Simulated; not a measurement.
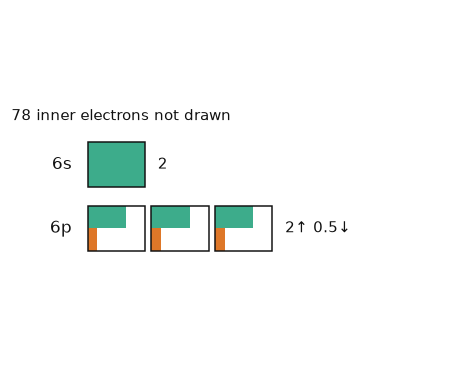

Figure 1. The outer shells as the input fills them: a box for each of the 2l + 1 orbitals, shaded by the share of the shell that is filled, up spin in the upper half and down spin in the lower, with the electron count at the right.

# Run report: Bi (charge +0.5), atomic calculation

- system: Bi with charge +0.5 in the configuration [Xe] 4f14 5d10 6s2 6p2.5 (6p: 2 up, 0.5 down).
- method: scalar-relativistic Kohn-Sham, PBE, spin-polarised, spherical densities, finite nucleus (the in-house radial solver)

**Input file**
```
Z 83
configuration [Hg] 6p2 6p0.5
relativity scalar-relativistic
functional pbe,pbe
spin polarised
nucleus finite rms 5.5211 fm
c 137.035999084
```

Energies in input and log are in hartree, lengths in bohr (the nuclear radius in fm).

Hardware: 1 CPU thread, shared host.

**Output**
```
1s      1   1.0000       -3330.26284574
2s      1   1.0000        -598.52925292
2p      1   3.0000        -512.23700438
3s      1   1.0000        -144.58982746
3p      1   3.0000        -119.92124075
3d      1   5.0000         -95.08633246
4s      1   1.0000         -33.29452363
4p      1   3.0000         -25.20766985
4d      1   5.0000         -15.94652621
4f      1   7.0000          -5.74954009
5s      1   1.0000          -5.93512041
5p      1   3.0000          -3.66464166
5d      1   5.0000          -1.13872919
6s      1   1.0000          -0.67945634
6p      1   2.0000          -0.30495652
1s      2   1.0000       -3330.26212663
2s      2   1.0000        -598.52904681
2p      2   3.0000        -512.23654513
3s      2   1.0000        -144.58943381
3p      2   3.0000        -119.92078867
3d      2   5.0000         -95.08593966
4s      2   1.0000         -33.29385964
4p      2   3.0000         -25.20695433
4d      2   5.0000         -15.94571214
4f      2   7.0000          -5.74859843
5s      2   1.0000          -5.93318009
5p      2   3.0000          -3.66271809
5d      2   5.0000          -1.13244927
6s      2   1.0000          -0.64801617
6p      2   0.5000          -0.26848499
Etot -21524.16950654007
Ekin 24395.068918234967
Encl -53775.28424052859
Eh 8250.418257229032
Exc -394.3724414754778
err 1.4771618214152363e-08
it 15
```

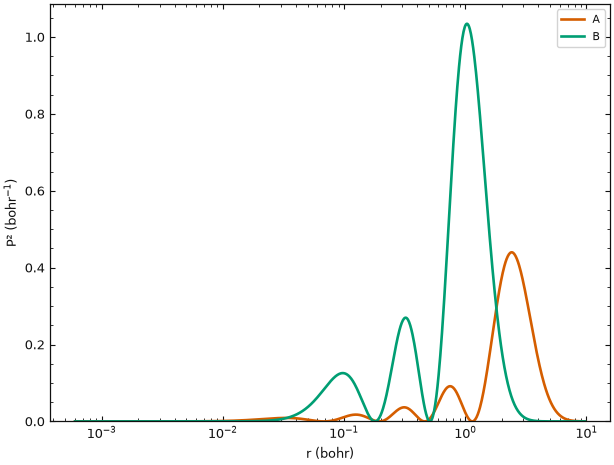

Figure 2. The radial probability densities P² of 5d up and 6p up. A is 6p up; B is 5d up. 5d up: outer maximum at 1.03 bohr, ⟨r⟩ = 1.24 bohr, 2 nodes, eigenvalue −31.0 eV; 6p up: outer maximum at 2.42 bohr, ⟨r⟩ = 2.90 bohr, 4 nodes, eigenvalue −8.30 eV.

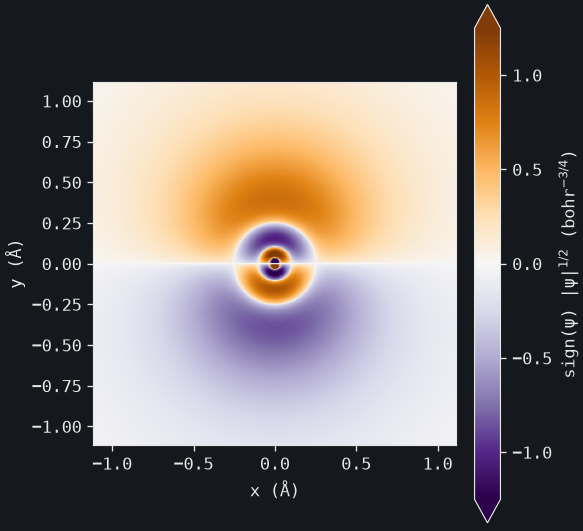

Figure 3. One occupied orbital of down spin is shown. In the xy plane through the nucleus, the colour gives the signed square root of ψ. (1 bohr = 0.529 Å.) The radial function comes from the spherical calculation and is multiplied by a real spherical harmonic; the overall sign is chosen so that the largest lobe of P(r) is positive; at the scalar-relativistic level it is the large component. It is 5p(y) of down spin. It has the nodal plane xz and 3 radial nodes, at r = 0.0683, 0.197 and 0.476 bohr. The outermost maximum of P² lies at 0.860 bohr, ⟨r⟩ = 0.948 bohr, 90 % of the charge lies within 1.36 bohr, and the eigenvalue is −99.7 eV, with 3 electrons in the shell for this spin.

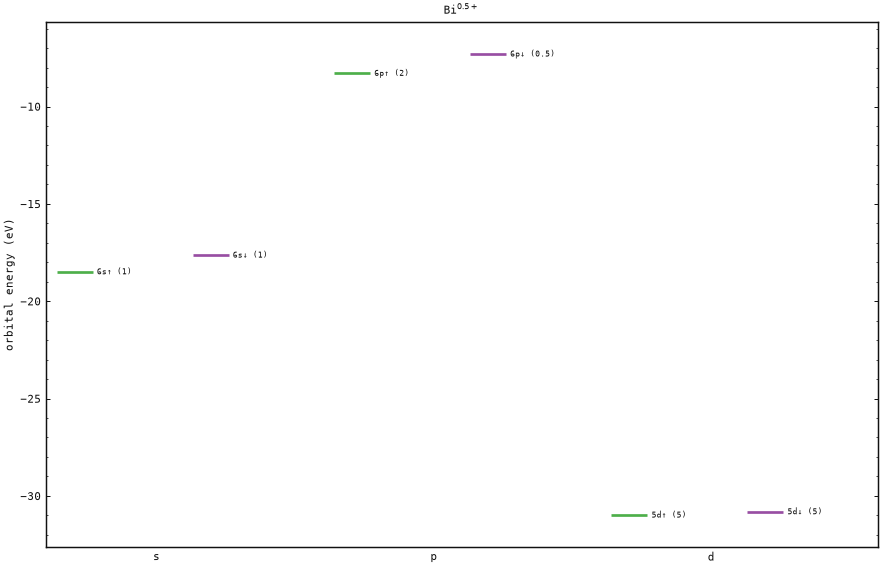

Figure 4. The outer levels are drawn by angular momentum (occupations in brackets, up spins at the left of each column and down spins at the right). The highest occupied level is 6p down at −7.31 eV. From the top down the occupied levels run 6p down (−7.31 eV), 6p up (−8.30 eV), 6s down (−17.6 eV), 6s up (−18.5 eV), 5d down (−30.8 eV), 5d up (−31.0 eV). The largest exchange splitting (down less up) among the shells drawn in both spins is that of 6p, 0.992 eV.

**Summary**

| quantity | value |
| --- | --- |
| outcome | converged |
| total energy | −21524.1695 hartree |
| kinetic energy | 24395.0689 hartree |
| electron–nucleus energy | −53775.2842 hartree |
| Hartree energy | 8250.4183 hartree |
| exchange–correlation energy | −394.372441 hartree |
| radius at density 0.001 e/bohr³ | 4.55 bohr |
| SCF iterations | 15 |

The run behind this needed 0.31 s of wall time on one thread (processor not recorded).
